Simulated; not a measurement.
# Run report: InH3 (charge −1), geometry relaxation

- system: InH3, charge −1, multiplicity 2
- method: B3LYP/def2-SVP, UKS, core potentials def2-SVP

The geometry comes from this level: PBE0-D4/def2-TZVP. Figures and captions count atoms from 1; the log counts them from 0 in places.

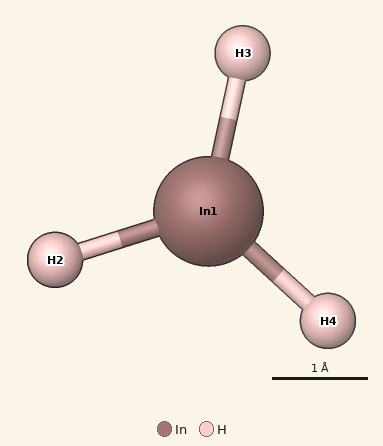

**Figure 1.** The starting structure (ball-and-stick view, seen on its broad side; atoms are numbered from 1 in the order of the input). Sticks mark near contacts. Bond lengths as drawn: H–In 1.72 Å.

Input file
```yaml
basis:
  gaussian:
    orbitals: def2-SVP
crystal:
  periodic: [false, false, false]
  atoms:
    - {symbol: In, position_ang: [0.013900, -0.015100, -0.005100]}
    - {symbol: H, position_ang: [0.415500, 1.516000, 0.678200]}
    - {symbol: H, position_ang: [-1.095600, -0.107300, -1.321400]}
    - {symbol: H, position_ang: [0.721800, -1.454000, 0.628000]}
relax: {}
hamiltonian:
  xc: {name: B3LYP}
total_charge: -1
magnetization:
  spin_polarized: true
  initial_magnetization: 1
```

Run on 1 thread of Arm Neoverse V2, 24 GiB of memory available, shared host.

Run as:
```bash
dft run in.yaml --threads 1 --pin off --max-ram 3480MiB --events-out events.jsonl --progress --plain --runs-dir runs
```

Output
```
The last accepted step is kept in runs//last_step.txt (removed where the run ends without a failure and the disk answers)
Functional definition: B3LYP
  name "B3LYP"
  parameter a0 = 0.2
  parameter ax = 0.72
  parameter ac = 0.81
  exchange = (1 - a0 - ax)*slater_x + ax*b88_x + a0*exact_x
  correlation = (1 - ac)*vwn_rpa_c + ac*lyp_c
528 factors; integrals over basis functions are off by at most 3.3e-4 eV
mean field evaluation 1: about -5222.8814 eV, gradient 1.1e1 eV
mean field evaluation 2: about -5223.0946 eV, gradient 9.4e0 eV
mean field evaluation 4: about -5223.5035 eV, gradient 1.2e-1 eV
mean field evaluation 8: about -5223.5048 eV, gradient 8.2e-4 eV
mean field -5223.50476236 eV, -191.9602593982 hartree, gradient 2.2e-6 eV, S^2 0.752262; 0 other end points of the search recorded, 0 dependent functions left out
the calculation of the forces begins
reference -5223.50498585 eV, -191.9602676111 hartree; 13, 12 occupied and 28, 29 virtual orbitals, 528 factors
relax step   1: F+E_penalty+E_count = -5223.50476236 eV  Δ(F+E_penalty+E_count) = +0.000e0 eV  max|allowed force component| = 3.327e-1 eV/Å  Δτ_max = 0.0000 Å  (23 SCF iters, accepted)
these checks for a lower state are left out or cut short: starts, cluster_reference, orbital_swaps, neighbouring_geometries, increment
528 factors; integrals over basis functions are off by at most 3.4e-4 eV
mean field evaluation 16: about -5223.5212 eV, gradient 1.9e-2 eV
mean field -5223.52122513 eV, -191.9608643937 hartree, gradient 3.6e-5 eV, S^2 0.752442; 0 other end points of the search recorded, 0 dependent functions left out
the calculation of the forces begins
reference -5223.52145113 eV, -191.9608726992 hartree; 13, 12 occupied and 28, 29 virtual orbitals, 528 factors
relax step   2: F+E_penalty+E_count = -5223.52122513 eV  Δ(F+E_penalty+E_count) = -1.646e-2 eV  max|allowed force component| = 1.023e-1 eV/Å  Δτ_max = 0.0448 Å  (23 SCF iters, accepted)
these checks for a lower state are left out or cut short: starts, cluster_reference, orbital_swaps, neighbouring_geometries, increment
528 factors; integrals over basis functions are off by at most 3.4e-4 eV
mean field -5223.52318422 eV, -191.9609363890 hartree, gradient 2.3e-5 eV, S^2 0.752392; 0 other end points of the search recorded, 0 dependent functions left out
the calculation of the forces begins
reference -5223.52340957 eV, -191.9609446703 hartree; 13, 12 occupied and 28, 29 virtual orbitals, 528 factors
relax step   3: F+E_penalty+E_count = -5223.52318422 eV  Δ(F+E_penalty+E_count) = -1.959e-3 eV  max|allowed force component| = 4.710e-3 eV/Å  Δτ_max = 0.0118 Å  (23 SCF iters, accepted)
these checks for a lower state are left out or cut short: starts, cluster_reference, orbital_swaps, neighbouring_geometries, increment
528 factors; integrals over basis functions are off by at most 3.4e-4 eV
mean field -5223.52654502 eV, -191.9610598959 hartree, gradient 3.8e-5 eV, S^2 0.752348; 0 other end points of the search recorded, 0 dependent functions left out
the calculation of the forces begins
reference -5223.52677029 eV, -191.9610681746 hartree; 13, 12 occupied and 28, 29 virtual orbitals, 528 factors
relax step   4: F+E_penalty+E_count = -5223.52654502 eV  Δ(F+E_penalty+E_count) = -3.361e-3 eV  max|allowed force component| = 1.095e-1 eV/Å  Δτ_max = 0.0346 Å  (22 SCF iters, accepted)
these checks for a lower state are left out or cut short: starts, cluster_reference, orbital_swaps, neighbouring_geometries, increment
528 factors; integrals over basis functions are off by at most 3.8e-4 eV
mean field evaluation 32: about -5223.6428 eV, gradient 1.7e-2 eV
mean field -5223.64276469 eV, -191.9653308903 hartree, gradient 3.5e-5 eV, S^2 0.751182; 0 other end points of the search recorded, 0 dependent functions left out
the calculation of the forces begins
reference -5223.64298424 eV, -191.9653389584 hartree; 13, 12 occupied and 28, 29 virtual orbitals, 528 factors
relax step   5: F+E_penalty+E_count = -5223.64276469 eV  Δ(F+E_penalty+E_count) = -1.162e-1 eV  max|allowed force component| = 4.284e-1 eV/Å  Δτ_max = 0.2000 Å  (26 SCF iters, accepted)
these checks for a lower state are left out or cut short: starts, cluster_reference, orbital_swaps, neighbouring_geometries, increment
528 factors; integrals over basis functions are off by at most 4.3e-4 eV
mean field -5223.72937858 eV, -191.9685138917 hartree, gradient 2.7e-5 eV, S^2 0.750772; 0 other end points of the search recorded, 0 dependent functions left out
the calculation of the forces begins
reference -5223.72960436 eV, -191.9685221892 hartree; 13, 12 occupied and 28, 29 virtual orbitals, 528 factors
relax step   6: F+E_penalty+E_count = -5223.72937858 eV  Δ(F+E_penalty+E_count) = -8.661e-2 eV  max|allowed force component| = 2.018e-1 eV/Å  Δτ_max = 0.1950 Å  (27 SCF iters, accepted)
these checks for a lower state are left out or cut short: starts, cluster_reference, orbital_swaps, neighbouring_geometries, increment
528 factors; integrals over basis functions are off by at most 4.0e-4 eV
mean field -5223.73719358 eV, -191.9688010878 hartree, gradient 2.9e-5 eV, S^2 0.750764; 0 other end points of the search recorded, 0 dependent functions left out
the calculation of the forces begins
reference -5223.73741773 eV, -191.9688093252 hartree; 13, 12 occupied and 28, 29 virtual orbitals, 528 factors
relax step   7: F+E_penalty+E_count = -5223.73719358 eV  Δ(F+E_penalty+E_count) = -7.815e-3 eV  max|allowed force component| = 1.053e-1 eV/Å  Δτ_max = 0.0549 Å  (23 SCF iters, accepted)
these checks for a lower state are left out or cut short: starts, cluster_reference, orbital_swaps, neighbouring_geometries, increment
528 factors; integrals over basis functions are off by at most 4.1e-4 eV
mean field -5223.74075580 eV, -191.9689319968 hartree, gradient 2.9e-5 eV, S^2 0.750761; 0 other end points of the search recorded, 0 dependent functions left out
the calculation of the forces begins
reference -5223.74098026 eV, -191.9689402458 hartree; 13, 12 occupied and 28, 29 virtual orbitals, 528 factors
relax step   8: F+E_penalty+E_count = -5223.74075580 eV  Δ(F+E_penalty+E_count) = -3.562e-3 eV  max|allowed force component| = 3.917e-3 eV/Å  Δτ_max = 0.0204 Å  (26 SCF iters, accepted)
528 factors; integrals over basis functions are off by at most 4.1e-4 eV
mean field evaluation 64: about -5223.7408 eV, gradient 7.5e-5 eV
```

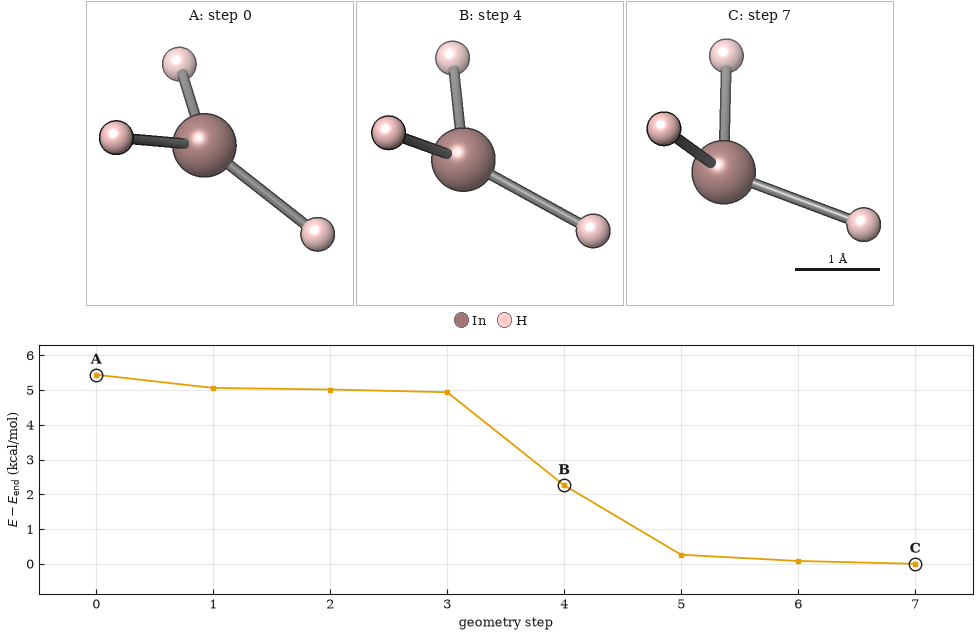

**Figure 2.** Frames of the relaxation (ball-and-stick view, seen at an oblique angle) above the curves, on which the letters mark them (the first geometry is step 0 here and step 1 in the log).

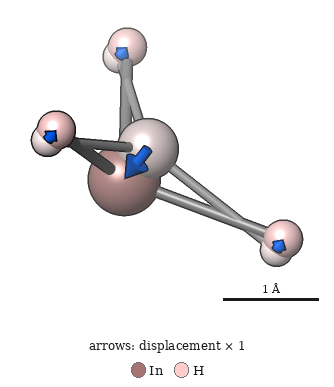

**Figure 3.** Start (faint) and end (solid) with the displacements as blue arrows, at true length (ball-and-stick view, seen at an oblique angle). The two geometries are laid on each other by the best rigid fit. In1 moves most after the best rigid fit: 0.44 Å. Largest moves by element: In 0.44 Å, H 0.15 Å. Distances before and after: In1–H2 1.724 → 1.808 Å. Among the angles that change: H2–In1–H3 120.0° → 110.0°. After 7 geometry steps the energy has fallen by 5.44 kcal/mol. The largest force component goes from 0.33 to 0.0039 eV/Å. (Atoms are counted from 1 in the order of the input.)

```
mean field -5223.74075580 eV, -191.9689319968 hartree, gradient 2.9e-5 eV, S^2 0.750761; 1 other end points of the search recorded, 0 dependent functions left out
the calculation of the forces begins
reference -5223.74098026 eV, -191.9689402458 hartree; 13, 12 occupied and 28, 29 virtual orbitals, 528 factors
Total energy: -5223.74098026 eV, -191.9689402458 hartree
Atom 0 at     0.348087     0.024163    -0.289495 Å, force     0.003917     0.000455    -0.003331 eV/Å
Atom 1 at     0.300819     1.490399     0.767420 Å, force    -0.000403     0.003189     0.002633 eV/Å
Atom 2 at    -1.197961    -0.119609    -1.215887 Å, force    -0.003757    -0.000374    -0.001800 eV/Å
Atom 3 at     0.604655    -1.455353     0.717662 Å, force     0.000243    -0.003269     0.002498 eV/Å
Dipole moment:     0.093219     0.010945    -0.079334 e Å
```

Trajectory as extended XYZ (Å, eV, eV/Å), 8 frames, from step=1 to step=8
```
4
Properties=species:S:1:pos:R:3:forces:R:3 step=1 energy=-5223.50476
In    0.0139   -0.0151   -0.0051    0.0006   0.0002   0.0006
H     0.4155    1.5160    0.6782    0.0873   0.3327   0.1485
H    -1.0956   -0.1073   -1.3214   -0.2417  -0.0201  -0.2868
H     0.7218   -1.4540    0.6280    0.1539  -0.3128   0.1377
4
Properties=species:S:1:pos:R:3:forces:R:3 step=2 energy=-5223.52123
In    0.0139   -0.0151   -0.0051    0.0001   0.0000  -0.0001
H     0.4259    1.5557    0.6960   -0.0269  -0.1023  -0.0456
H    -1.1245   -0.1097   -1.3556    0.0741   0.0062   0.0880
H     0.7402   -1.4914    0.6445   -0.0473   0.0960  -0.0422
4
Properties=species:S:1:pos:R:3:forces:R:3 step=3 energy=-5223.52318
In    0.0140   -0.0151   -0.0051    0.0003   0.0000  -0.0002
H     0.4232    1.5453    0.6913    0.0012   0.0047   0.0022
H    -1.1169   -0.1091   -1.3466   -0.0036  -0.0003  -0.0040
H     0.7353   -1.4815    0.6401    0.0021  -0.0044   0.0020
4
Properties=species:S:1:pos:R:3:forces:R:3 step=4 energy=-5223.52654
In    0.0402   -0.0120   -0.0275    0.1095   0.0129  -0.0931
H     0.4144    1.5443    0.6987   -0.0356  -0.0008   0.0326
H    -1.1256   -0.1101   -1.3391   -0.0391  -0.0045   0.0280
H     0.7266   -1.4826    0.6476   -0.0349  -0.0076   0.0325
4
Properties=species:S:1:pos:R:3:forces:R:3 step=5 energy=-5223.64276
In    0.1919    0.0058   -0.1566    0.4284   0.0503  -0.3646
H     0.3625    1.5333    0.7396   -0.1492  -0.0411   0.1107
H    -1.1726   -0.1157   -1.2918   -0.1252  -0.0153   0.1424
H     0.6737   -1.4838    0.6886   -0.1540   0.0061   0.1115
4
Properties=species:S:1:pos:R:3:forces:R:3 step=6 energy=-5223.72938
In    0.3398    0.0232   -0.2825   -0.0577  -0.0068   0.0490
H     0.3116    1.5214    0.7788   -0.0343  -0.2018  -0.1074
H    -1.2175   -0.1212   -1.2446    0.1671   0.0146   0.1591
H     0.6216   -1.4839    0.7280   -0.0751   0.1940  -0.1007
4
Properties=species:S:1:pos:R:3:forces:R:3 step=7 energy=-5223.73719
In    0.3617    0.0258   -0.3012   -0.0031  -0.0003   0.0027
H     0.2918    1.4725    0.7636    0.0285   0.1053   0.0459
H    -1.1900   -0.1191   -1.1972   -0.0751  -0.0062  -0.0911
H     0.5921   -1.4396    0.7144    0.0496  -0.0988   0.0426
4
Properties=species:S:1:pos:R:3:forces:R:3 step=8 energy=-5223.74076
In    0.3481    0.0242   -0.2895    0.0039   0.0005  -0.0033
H     0.3008    1.4904    0.7674   -0.0004   0.0032   0.0026
H    -1.1980   -0.1196   -1.2159   -0.0038  -0.0004  -0.0018
H     0.6047   -1.4554    0.7177    0.0002  -0.0033   0.0025
```

Results in brief

| quantity | value |
| --- | --- |
| outcome | converged |
| total energy | −191.968940 hartree |
| basis functions | 41 |
| largest force | 0.005 eV/Å |
| ⟨S²⟩ | 0.751 |
| SCF solution under orbital rotations | stable |
| wall time | 10 s |
| peak memory | 0.11 GiB |
